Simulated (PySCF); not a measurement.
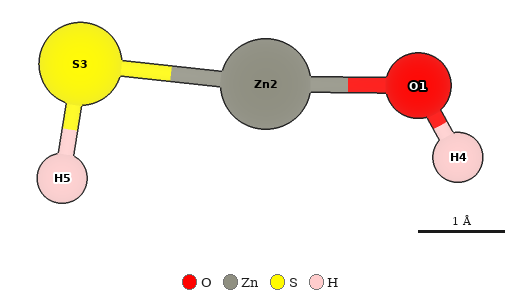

**Figure 1.** The input geometry (ball-and-stick view, seen on its broad side; atoms are numbered from 1 in the order of the input). Sticks mark near contacts. Bond lengths as drawn: H–O 0.96 Å, H–S 1.35 Å, O–Zn 1.78 Å and S–Zn 2.18 Å.

## Run report: ZnH2SO, reaction-energy calculation

- system: ZnH2SO, SMILES [OH][Zn][SH]
- method: MP2/def2-TZVPD reaction energy of separated species, gas phase (PySCF 2.14.0)

The geometry comes from this level: PBE0-D3(BJ)/def2-SVPD.

## The input
```
{"job": {"kind": "react", "xc": "MP2", "basis": "def2-TZVPD"}, "charge": 0, "multiplicity": 1}
-1 ClHOZn charge 0 multiplicity 1
O     -0.917090     0.155960    -0.928790
Zn     0.429840    -0.195180     0.173210
Cl     2.094620    -0.705540     1.368520
H     -1.607370     0.744760    -0.612940

-1 H2S charge 0 multiplicity 1
S     -0.010180     0.615450     0.004520
H     -0.979760    -0.323780    -0.009720
H      0.969970    -0.312840     0.000580

+1 H2OSZn charge 0 multiplicity 1
O      1.829640    -0.149670     0.545270
Zn     0.247140     0.159370    -0.214770
S     -1.579930     0.644660    -1.292830
H      1.870140    -0.695890     1.333580
H     -2.366990     0.041530    -0.371260

+1 ClH charge 0 multiplicity 1
Cl     0.644620     0.009220     0.006860
H     -0.643410    -0.008070    -0.006320
```

The first line tells a small driver script what to run in PySCF; the rest is the geometry in Å.

Command:
```bash
OMP_NUM_THREADS=1 python <driver script> task.json out
```

## Log
```
species 1 (ClHOZn)
final grid: 41368 points
cycle   1  E = -2312.7842228385  dE = -2.950e-01  |g| = 6.809e-01  |ddm| = 1.690e+00
cycle   2  E = -2312.8263047905  dE = -4.208e-02  |g| = 6.288e-01  |ddm| = 7.177e-01
cycle   3  E = -2312.8717959798  dE = -4.549e-02  |g| = 6.907e-02  |ddm| = 2.651e-01
cycle   4  E = -2312.8725727675  dE = -7.768e-04  |g| = 3.308e-02  |ddm| = 6.349e-02
cycle   5  E = -2312.8727796241  dE = -2.069e-04  |g| = 8.952e-03  |ddm| = 3.332e-02
cycle   6  E = -2312.8728069876  dE = -2.736e-05  |g| = 2.705e-03  |ddm| = 1.179e-02
cycle   7  E = -2312.8728113396  dE = -4.352e-06  |g| = 8.224e-04  |ddm| = 5.186e-03
cycle   8  E = -2312.8728118783  dE = -5.388e-07  |g| = 2.296e-04  |ddm| = 1.781e-03
cycle   9  E = -2312.8728119149  dE = -3.659e-08  |g| = 5.933e-05  |ddm| = 4.096e-04
cycle  10  E = -2312.8728119180  dE = -3.128e-09  |g| = 1.946e-05  |ddm| = 1.371e-04
cycle  11  E = -2312.8728119183  dE = -2.819e-10  |g| = 7.129e-06  |ddm| = 4.496e-05
converged SCF energy = -2312.8728119183

species 2 (H2S)
final grid: 22496 points
cycle   1  E = -398.6881059813  dE = -1.695e-01  |g| = 2.014e-01  |ddm| = 9.977e-01
cycle   2  E = -398.7050961088  dE = -1.699e-02  |g| = 7.023e-02  |ddm| = 1.849e-01
cycle   3  E = -398.7068536672  dE = -1.758e-03  |g| = 2.154e-02  |ddm| = 5.635e-02
cycle   4  E = -398.7071964705  dE = -3.428e-04  |g| = 6.311e-03  |ddm| = 2.471e-02
cycle   5  E = -398.7072258843  dE = -2.941e-05  |g| = 1.395e-03  |ddm| = 9.171e-03
cycle   6  E = -398.7072273659  dE = -1.482e-06  |g| = 3.129e-04  |ddm| = 2.398e-03
cycle   7  E = -398.7072274516  dE = -8.569e-08  |g| = 5.003e-05  |ddm| = 6.832e-04
cycle   8  E = -398.7072274539  dE = -2.251e-09  |g| = 1.186e-05  |ddm| = 9.128e-05
cycle   9  E = -398.7072274540  dE = -1.247e-10  |g| = 1.950e-06  |ddm| = 2.073e-05
converged SCF energy = -398.7072274540

species 3 (H2OSZn)
final grid: 46736 points
cycle   1  E = -2251.3622763105  dE = -3.049e-01  |g| = 6.915e-01  |ddm| = 1.788e+00
cycle   2  E = -2251.4101159105  dE = -4.784e-02  |g| = 6.276e-01  |ddm| = 7.085e-01
cycle   3  E = -2251.4591916903  dE = -4.908e-02  |g| = 7.129e-02  |ddm| = 2.715e-01
cycle   4  E = -2251.4603571821  dE = -1.165e-03  |g| = 3.972e-02  |ddm| = 7.720e-02
cycle   5  E = -2251.4607021413  dE = -3.450e-04  |g| = 1.063e-02  |ddm| = 4.165e-02
cycle   6  E = -2251.4607543098  dE = -5.217e-05  |g| = 3.168e-03  |ddm| = 1.657e-02
cycle   7  E = -2251.4607625326  dE = -8.223e-06  |g| = 9.041e-04  |ddm| = 7.364e-03
cycle   8  E = -2251.4607632543  dE = -7.217e-07  |g| = 2.430e-04  |ddm| = 2.052e-03
cycle   9  E = -2251.4607633002  dE = -4.586e-08  |g| = 6.575e-05  |ddm| = 5.110e-04
cycle  10  E = -2251.4607633042  dE = -4.025e-09  |g| = 2.313e-05  |ddm| = 1.476e-04
cycle  11  E = -2251.4607633047  dE = -5.111e-10  |g| = 7.069e-06  |ddm| = 6.205e-05
converged SCF energy = -2251.4607633047

species 4 (ClH)
final grid: 17120 points
cycle   1  E = -460.0817353000  dE = -1.008e-01  |g| = 2.132e-01  |ddm| = 7.101e-01
cycle   2  E = -460.0969052706  dE = -1.517e-02  |g| = 8.401e-02  |ddm| = 2.053e-01
cycle   3  E = -460.0986386266  dE = -1.733e-03  |g| = 1.826e-02  |ddm| = 5.472e-02
cycle   4  E = -460.0988471918  dE = -2.086e-04  |g| = 6.315e-03  |ddm| = 1.638e-02
cycle   5  E = -460.0988771912  dE = -3.000e-05  |g| = 1.289e-03  |ddm| = 7.398e-03
cycle   6  E = -460.0988784073  dE = -1.216e-06  |g| = 2.807e-04  |ddm| = 1.659e-03
cycle   7  E = -460.0988784606  dE = -5.327e-08  |g| = 4.150e-05  |ddm| = 4.895e-04
cycle   8  E = -460.0988784613  dE = -7.296e-10  |g| = 7.806e-06  |ddm| = 6.177e-05
converged SCF energy = -460.0988784613

Reaction energy = 8.398 kcal/mol
```

## Summary

| quantity | value |
| --- | --- |
| outcome | converged |
| hardware | 1 CPU thread, shared host |
| wall time | 5.2 s |
| peak memory | 0.43 GiB |

Hardware used: one thread of Arm Neoverse V1. The machine was shared with other jobs.
